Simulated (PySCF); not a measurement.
## Atomic calculation, with input and output: Hg

Hg, configuration 1s2 2s2 2p6 3s2 3p6 3d10 4s2 4p6 4d10 4f14 5s2 5p6 5d10 6s2, multiplicity 1. Computed at this level: unrestricted HF, jorge-DZP-DKH, spin-free X2C-1e, Gaussian nucleus (PySCF).

### The input
```python
from pyscf import gto, scf, dft, mp, cc
import basis_set_exchange as bse
mol = gto.M(atom="Hg 0 0 0", charge=0, spin=0, symmetry="D2h",
            basis=gto.basis.parse(bse.get_basis("jorge-DZP-DKH", elements=["Hg"], fmt="nwchem", header=False)),
            nucmod="G")
mf = scf.UHF(mol).sfx2c1e()
mf.irrep_nelec = {'Ag': (12, 12), 'B1g': (3, 3), 'B2g': (3, 3), 'B3g': (3, 3), 'Au': (1, 1), 'B1u': (6, 6), 'B2u': (6, 6), 'B3u': (6, 6)}
mf.kernel()
```

The script is an equivalent of what the driver set up; the driver started from orbitals of its own, so the log can be shorter than this script's would be, and it computed the properties (radii, ⟨L²⟩, response) afterwards. It held the occupations shell by shell, which the script's counts by irreducible representation don't always enforce.

Launched within a batch (the task file carries these settings):
```bash
OMP_NUM_THREADS=1 python <driver script> TASK.json OUT
```

### Log (extracts)
```
damping factor = 0
level_shift factor = 0
DIIS = <class 'pyscf.scf.diis.CDIIS'>
diis_start_cycle = 1
diis_space = 10
diis_damp = 0
SCF conv_tol = 1e-09
SCF conv_tol_grad = None
number electrons alpha = 40  beta = 40
cycle= 1 E= -19589.2654593339  delta_E= -5.85e-09  |g|= 1.71e-05  |ddm|= 0.000526
cycle= 2 E= -19589.2654593346  delta_E= -6.69e-10  |g|= 6.57e-06  |ddm|= 0.000185
converged SCF energy = -19589.2654593346  <S^2> = -1.4210855e-14  2S+1 = 1
```

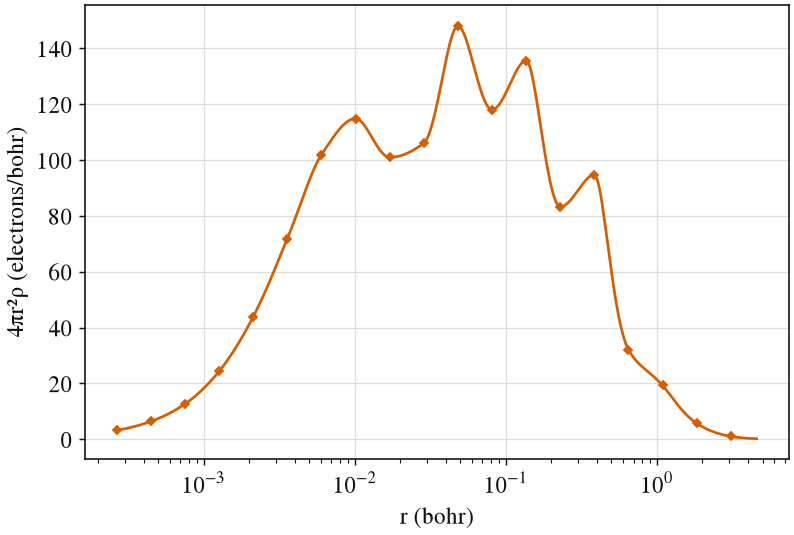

Figure 1. Spherically averaged radial density 4πr²ρ of the mean field; markers are the stored points, which are sparse, and the line is a monotone interpolation between them. The largest stored value is 148 electrons/bohr at r = 0.048 bohr. Root-mean-square radii of the shells: 4d 0.493, 4f 0.516, 5s 0.962, 5p 1.13, 5d 1.57, 6s 3.04 bohr.

### Summary

- outcome: converged
- total energy: −19589.2655 hartree
- SCF iterations: 2
- hardware: 1 thread of Arm Neoverse N1, 77 GiB of memory available, shared host

### Notes

Radii and densities are those of the two-component orbitals, without the picture-change correction, so the innermost s shells come out slightly too small (about 1 % for 1s near Z = 40, more for heavier atoms).

The PySCF run behind this took 0.41 s on one thread of Arm Neoverse N1. The machine was shared, so the time is rough. Work shared with other runs, such as the integrals, isn't counted.
